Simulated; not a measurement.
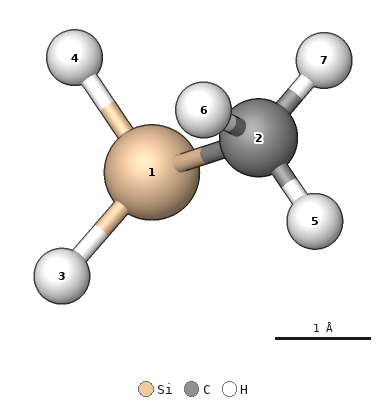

The structure as given in the input (ball-and-stick view, seen at a tilt; atoms are numbered from 1 in the order of the input).

Geometry relaxation of CH5Si

CH5Si, multiplicity 2, computed with PBE0/def2-SVP, UKS.

Figures and captions count atoms from 1; the log counts them from 0 in places.

Input file
```yaml
crystal:
  periodic: [false, false, false]
  atoms:
    - symbol: Si
      position_ang: [-0.309200, -0.653200, -0.087600]
    - symbol: C
      position_ang: [1.346600, -0.392300, 0.745700]
    - symbol: H
      position_ang: [-0.139900, -1.564200, -1.256100]
    - symbol: H
      position_ang: [-1.245100, -1.319300, 0.863300]
    - symbol: H
      position_ang: [2.058200, 0.075200, 0.060400]
    - symbol: H
      position_ang: [1.772600, -1.342000, 1.077400]
    - symbol: H
      position_ang: [1.244800, 0.255200, 1.620300]
basis:
  gaussian: {orbitals: def2-SVP}
magnetization: {spin_polarized: true, initial_magnetization: 1}
hamiltonian: {xc: pbe0}
relax: {}
```

Run on 1 thread of Arm Neoverse V1, 24 GiB of memory available, shared host.

Launched with:
```bash
dft run in.yaml --threads 1 --pin off --max-ram 3480MiB --events-out events.jsonl --progress --plain --runs-dir runs
```

Output
```
The last accepted step is kept in runs//last_step.txt (removed where the run ends without a failure and the disk answers)
Functional definition: PBE0
  name "PBE0"
  parameter a = 0.25
  parameter kappa = 0.804
  parameter beta = 0.06672455060314922
  exchange = (1 - a)*pbe_x(kappa = kappa, mu = beta*pi^2/3) + a*exact_x
  correlation = pbe_c(beta = beta)
609 factors; integrals over basis functions are off by at most 2.9e-4 eV
mean field evaluation 1: about -8982.8417 eV, gradient 2.8e1 eV
mean field evaluation 2: about -8981.2959 eV, gradient 3.1e1 eV
mean field evaluation 4: about -8986.7195 eV, gradient 2.6e-1 eV
mean field evaluation 8: about -8986.7230 eV, gradient 2.1e-2 eV
mean field evaluation 16: about -8986.7230 eV, gradient 2.8e-5 eV
mean field -8986.72299794 eV, -330.2559787547 hartree, gradient 2.8e-5 eV, S^2 0.751890; 0 other end points of the search recorded, 0 dependent functions left out
the calculation of the forces begins
reference -8986.72302159 eV, -330.2559796238 hartree; 13, 12 occupied and 44, 45 virtual orbitals, 609 factors
relax step   1: F+E_penalty+E_count = -8986.72299794 eV  Δ(F+E_penalty+E_count) = +0.000e0 eV  max|allowed force component| = 3.396e-1 eV/Å  Δτ_max = 0.0000 Å  (25 SCF iters, accepted)
these checks for a lower state are left out or cut short: starts, cluster_reference, orbital_swaps, neighbouring_geometries, increment
609 factors; integrals over basis functions are off by at most 2.9e-4 eV
mean field -8986.74239356 eV, -330.2566915307 hartree, gradient 3.0e-5 eV, S^2 0.752159; 0 other end points of the search recorded, 0 dependent functions left out
the calculation of the forces begins
reference -8986.74241757 eV, -330.2566924128 hartree; 13, 12 occupied and 44, 45 virtual orbitals, 609 factors
relax step   2: F+E_penalty+E_count = -8986.74239356 eV  Δ(F+E_penalty+E_count) = -1.940e-2 eV  max|allowed force component| = 1.163e-1 eV/Å  Δτ_max = 0.0582 Å  (24 SCF iters, accepted)
these checks for a lower state are left out or cut short: starts, cluster_reference, orbital_swaps, neighbouring_geometries, increment
609 factors; integrals over basis functions are off by at most 2.9e-4 eV
mean field -8986.74471693 eV, -330.2567769128 hartree, gradient 1.3e-5 eV, S^2 0.752090; 0 other end points of the search recorded, 0 dependent functions left out
the calculation of the forces begins
reference -8986.74474089 eV, -330.2567777934 hartree; 13, 12 occupied and 44, 45 virtual orbitals, 609 factors
relax step   3: F+E_penalty+E_count = -8986.74471693 eV  Δ(F+E_penalty+E_count) = -2.323e-3 eV  max|allowed force component| = 3.238e-2 eV/Å  Δτ_max = 0.0133 Å  (24 SCF iters, accepted)
these checks for a lower state are left out or cut short: starts, cluster_reference, orbital_swaps, neighbouring_geometries, increment
609 factors; integrals over basis functions are off by at most 2.9e-4 eV
mean field -8986.74482385 eV, -330.2567808419 hartree, gradient 7.2e-5 eV, S^2 0.752090; 0 other end points of the search recorded, 0 dependent functions left out
the calculation of the forces begins
reference -8986.74484781 eV, -330.2567817225 hartree; 13, 12 occupied and 44, 45 virtual orbitals, 609 factors
relax step   4: F+E_penalty+E_count = -8986.74482385 eV  Δ(F+E_penalty+E_count) = -1.069e-4 eV  max|allowed force component| = 1.082e-2 eV/Å  Δτ_max = 0.0043 Å  (19 SCF iters, accepted)
these checks for a lower state are left out or cut short: starts, cluster_reference, orbital_swaps, neighbouring_geometries, increment
609 factors; integrals over basis functions are off by at most 2.9e-4 eV
mean field evaluation 32: about -8986.7422 eV, gradient 6.6e-2 eV
mean field -8986.74483663 eV, -330.2567813116 hartree, gradient 4.3e-5 eV, S^2 0.752096; 0 other end points of the search recorded, 0 dependent functions left out
the calculation of the forces begins
reference -8986.74486059 eV, -330.2567821923 hartree; 13, 12 occupied and 44, 45 virtual orbitals, 609 factors
relax step   5: F+E_penalty+E_count = -8986.74483663 eV  Δ(F+E_penalty+E_count) = -1.278e-5 eV  max|allowed force component| = 2.760e-3 eV/Å  Δτ_max = 0.0026 Å  (19 SCF iters, accepted)
```

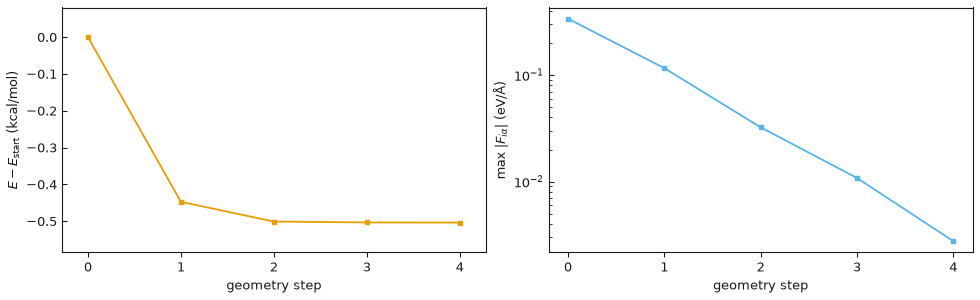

Progress of the relaxation, step by step (the first geometry is step 0 here and step 1 in the log).

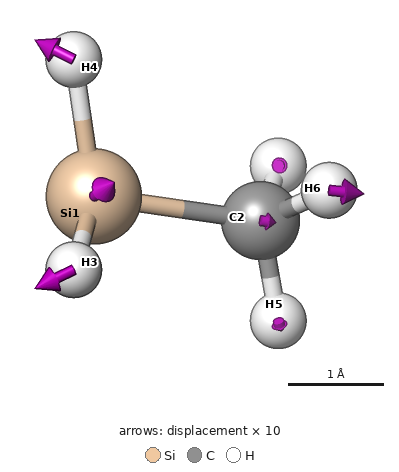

The starting structure with the displacements as pink arrows, magnified 10 times (ball-and-stick view, seen at a tilt). The two geometries are laid on each other by the best rigid fit. Over 4 geometry steps the energy falls by 0.50 kcal/mol. Largest force component: 0.34 eV/Å at the start, 0.0028 eV/Å at the end. The largest moves after the best rigid fit, 0.047 Å, are those of H3 and H4. Largest moves by element: H 0.047 Å, Si 0.045 Å, C 0.018 Å. Distances before and after: Si1–C2 1.872 → 1.884 Å, C2–H5 1.093 → 1.100 Å, Si1–H3 1.491 → 1.498 Å. Among the angles that change: C2–Si1–H3 109.5° → 111.9°, H3–Si1–H4 107.3° → 109.6°. (Atoms are counted from 1 in the order of the input.)

```
609 factors; integrals over basis functions are off by at most 2.9e-4 eV
mean field -8986.74483663 eV, -330.2567813116 hartree, gradient 4.3e-5 eV, S^2 0.752096; 1 other end points of the search recorded, 0 dependent functions left out
the calculation of the forces begins
reference -8986.74486059 eV, -330.2567821923 hartree; 13, 12 occupied and 44, 45 virtual orbitals, 609 factors
Total energy: -8986.74486059 eV, -330.2567821923 hartree
Atom 0 at    -0.299745    -0.696584    -0.077665 Å, force    -0.002122     0.001087    -0.001214 eV/Å
Atom 1 at     1.362566    -0.390249     0.753781 Å, force    -0.002760     0.001189    -0.001592 eV/Å
Atom 2 at    -0.165511    -1.558531    -1.295562 Å, force    -0.000271    -0.000993    -0.000825 eV/Å
Atom 3 at    -1.291357    -1.309145     0.863463 Å, force    -0.000913    -0.000858     0.000410 eV/Å
Atom 4 at     2.067345     0.086164     0.055869 Å, force     0.001837    -0.000740     0.001378 eV/Å
Atom 5 at     1.807261    -1.339914     1.095281 Å, force     0.002120     0.001113     0.000990 eV/Å
Atom 6 at     1.247441     0.267659     1.628233 Å, force     0.002108    -0.000798     0.000852 eV/Å
Dipole moment:     0.158485     0.031727     0.078977 e Å
```

Trajectory as extended XYZ (Å, eV, eV/Å), 5 frames, from step=1 to step=5
```
7
Properties=species:S:1:pos:R:3:forces:R:3 step=1 energy=-8986.72300
Si   -0.3092   -0.6532   -0.0876    0.0407  -0.2725   0.0518
C     1.3466   -0.3923    0.7457   -0.0389   0.2895  -0.0541
H    -0.1399   -1.5642   -1.2561   -0.0513   0.0047  -0.2274
H    -1.2451   -1.3193    0.8633   -0.2143   0.0402   0.0846
H     2.0582    0.0752    0.0604    0.1898   0.1175  -0.1515
H     1.7726   -1.3420    1.0774    0.0764  -0.3396   0.0791
H     1.2448    0.2552    1.6203   -0.0025   0.1602   0.2175
7
Properties=species:S:1:pos:R:3:forces:R:3 step=2 energy=-8986.74239
Si   -0.2959   -0.7083   -0.0743   -0.1163   0.0843  -0.0707
C     1.3621   -0.3850    0.7529   -0.0073  -0.0508   0.0019
H    -0.1641   -1.5588   -1.3042    0.0046   0.0015   0.0787
H    -1.2976   -1.3077    0.8694    0.0665  -0.0124  -0.0402
H     2.0719    0.0876    0.0602    0.0094   0.0171  -0.0575
H     1.7978   -1.3372    1.0900    0.0828  -0.0677   0.0510
H     1.2537    0.2687    1.6293   -0.0396   0.0280   0.0367
7
Properties=species:S:1:pos:R:3:forces:R:3 step=3 energy=-8986.74472
Si   -0.2998   -0.6961   -0.0777   -0.0324  -0.0013  -0.0168
C     1.3609   -0.3881    0.7527    0.0171  -0.0098   0.0100
H    -0.1631   -1.5597   -1.2950   -0.0028   0.0047   0.0093
H    -1.2896   -1.3101    0.8653    0.0063   0.0026  -0.0082
H     2.0689    0.0861    0.0573    0.0039   0.0063  -0.0153
H     1.8011   -1.3401    1.0921    0.0174  -0.0117   0.0105
H     1.2495    0.2674    1.6288   -0.0096   0.0093   0.0106
7
Properties=species:S:1:pos:R:3:forces:R:3 step=4 energy=-8986.74482
Si   -0.3003   -0.6957   -0.0780   -0.0055  -0.0043  -0.0024
C     1.3618   -0.3893    0.7532    0.0108  -0.0069   0.0064
H    -0.1646   -1.5592   -1.2950   -0.0017   0.0024   0.0010
H    -1.2904   -1.3098    0.8640    0.0000   0.0020  -0.0023
H     2.0683    0.0861    0.0564   -0.0021   0.0007  -0.0012
H     1.8050   -1.3401    1.0941    0.0005   0.0053  -0.0003
H     1.2483    0.2676    1.6287   -0.0021   0.0007  -0.0012
7
Properties=species:S:1:pos:R:3:forces:R:3 step=5 energy=-8986.74484
Si   -0.2997   -0.6966   -0.0777   -0.0021   0.0011  -0.0012
C     1.3626   -0.3902    0.7538   -0.0028   0.0012  -0.0016
H    -0.1655   -1.5585   -1.2956   -0.0003  -0.0010  -0.0008
H    -1.2914   -1.3091    0.8635   -0.0009  -0.0009   0.0004
H     2.0673    0.0862    0.0559    0.0018  -0.0007   0.0014
H     1.8073   -1.3399    1.0953    0.0021   0.0011   0.0010
H     1.2474    0.2677    1.6282    0.0021  -0.0008   0.0009
```

Results in brief

```tsv
quantity	value
outcome	converged
total energy	−330.256782 hartree
basis functions	57
largest force	0.003 eV/Å
⟨S²⟩	0.752
SCF solution under orbital rotations	stable
dipole moment	0.86 D
wall time	11 s
peak memory	0.12 GiB
```
